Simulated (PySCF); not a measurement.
C$_{3}$H$_{10}$Si: NMR shielding calculation

System: C$_{3}$H$_{10}$Si.
Method: GIAO PBE0/pcSseg-1 NMR shielding, non-relativistic, gas phase (PySCF 2.14.0).

The geometry comes from this level: PBE0-D3(BJ)/def2-SVP. Figures and captions count atoms from 1; the log counts them from 0 in places.

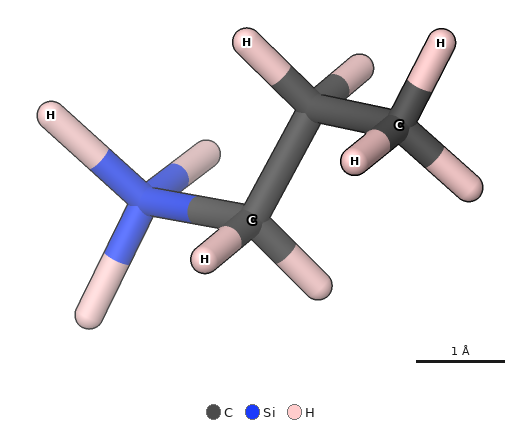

Fig. 1: The structure as given in the input (stick view, seen at a tilt). Bond lengths as drawn: C–C 1.52 to 1.53 Å, C–H 1.10 to 1.11 Å, C–Si 1.89 Å and H–Si 1.50 Å.

### Results in brief

- outcome: converged
- total energy: −409.524268 hartree
- HOMO: −8.57 eV
- LUMO: 0.94 eV
- dipole moment: 0.84 D
- isotropic shielding, C: 161.3 to 172.2 ppm
- isotropic shielding, Si: 415.8 ppm
- isotropic shielding, H: 27.3 to 30.7 ppm
- hardware: 1 CPU thread, shared host
- wall time: 7.5 s
- peak memory: 0.72 GiB

### Input file
```
{"job": {"xc": "PBE0", "basis": "pcSseg-1", "kind": "nmr", "pop": false}, "charge": 0, "multiplicity": 1}
C     -2.073681    -0.197247     0.100748
C     -0.663515     0.021354     0.628428
C      0.407271    -0.055340    -0.459342
Si     2.168640     0.209458     0.162108
H     -2.172450    -1.187967    -0.372108
H     -2.335419     0.557155    -0.659075
H     -2.822860    -0.134884     0.905565
H     -0.445987    -0.724664     1.413420
H     -0.608191     1.003302     1.130987
H      0.366636    -1.037006    -0.965502
H      0.205525     0.694246    -1.246116
H      3.142217     0.133963    -0.971535
H      2.299138     1.551468     0.814302
H      2.531998    -0.834310     1.173024
```

The first line tells a small driver script what to run in PySCF; the rest is the geometry in Å.

Command:
```bash
OMP_NUM_THREADS=1 python <driver script> task.json out
```

### What the program printed
```
coarse grid: 11088 points
cycle   1  E = -409.4670922908  dE = -5.479e-02  |g| = 3.491e-01  |ddm| = 3.020e+00
cycle   2  E = -409.4540213444  dE =  1.307e-02  |g| = 4.160e-01  |ddm| = 6.571e-01
cycle   3  E = -409.5001739158  dE = -4.615e-02  |g| = 2.634e-02  |ddm| = 3.809e-01
cycle   4  E = -409.5003157213  dE = -1.418e-04  |g| = 1.233e-02  |ddm| = 3.416e-02
cycle   5  E = -409.5003504198  dE = -3.470e-05  |g| = 3.298e-03  |ddm| = 1.117e-02
cycle   6  E = -409.5003529203  dE = -2.500e-06  |g| = 3.547e-04  |ddm| = 2.703e-03
final grid: 99272 points
cycle   7  E = -409.5242556791  dE = -1.954e-05  |g| = 6.761e-03  |ddm| = 1.814e-02
cycle   8  E = -409.5242490135  dE =  6.666e-06  |g| = 8.438e-03  |ddm| = 1.279e-02
cycle   9  E = -409.5242677827  dE = -1.877e-05  |g| = 3.175e-04  |ddm| = 7.165e-03
cycle  10  E = -409.5242678006  dE = -1.787e-08  |g| = 1.284e-04  |ddm| = 3.479e-04
cycle  11  E = -409.5242678045  dE = -3.894e-09  |g| = 2.764e-05  |ddm| = 1.080e-04
cycle  12  E = -409.5242678047  dE = -1.696e-10  |g| = 5.717e-06  |ddm| = 3.104e-05
```

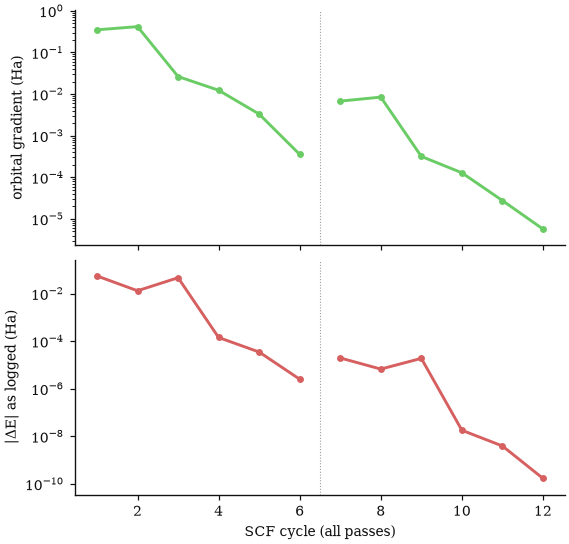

Fig. 2: Convergence of the self-consistent field: orbital gradient and size of the energy change against the SCF cycle. The dotted line marks the change from a coarse to the final integration grid. The first 6 cycles use a coarse grid, the final grid takes over at cycle 7, and the field converges after 12 cycles in all.

```
converged SCF energy = -409.5242678047

GIAO shielding tensors (ppm)
atom      isotropic    diamagn.    paramagn.     s11        s22        s33       span
  0 C      163.854     245.570     -81.716    149.454    156.740    185.369     35.914
  1 C      161.332     247.532     -86.200    152.445    159.084    172.465     20.020
  2 C      172.211     252.315     -80.104    162.289    163.606    190.739     28.450
  3 Si     415.834     879.193    -463.359    386.508    391.408    469.587     83.079
  4 H       30.302      29.330       0.972     26.516     28.422     35.969      9.453
  5 H       30.302      29.354       0.948     26.516     28.427     35.964      9.447
  6 H       29.950      28.030       1.921     25.357     27.212     37.281     11.924
  7 H       30.008      31.592      -1.584     24.677     30.077     35.269     10.592
  8 H       30.010      31.627      -1.617     24.678     30.074     35.279     10.600
  9 H       30.712      31.973      -1.261     26.168     29.709     36.259     10.092
 10 H       30.711      32.009      -1.298     26.150     29.711     36.271     10.121
 11 H       27.309      28.039      -0.729     24.075     25.076     32.777      8.702
 12 H       27.458      28.479      -1.022     24.314     25.744     32.316      8.003
 13 H       27.453      28.466      -1.013     24.306     25.723     32.328      8.023
```

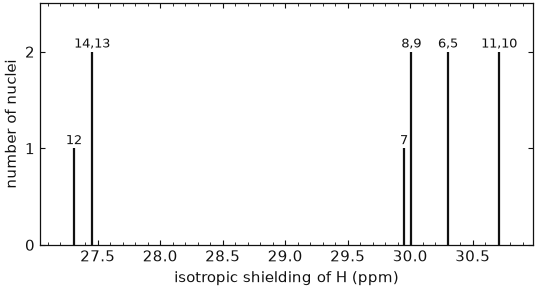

Fig. 3: Isotropic shieldings of the hydrogen nuclei in this fixed geometry, labelled by atom number; shielding grows to the right, so chemical shift grows to the left. The least shielded is H12 (27.3 ppm), the most shielded H10 (30.7 ppm).

Hardware used: one thread of Intel Xeon 6975P-C. The machine was shared with other jobs.
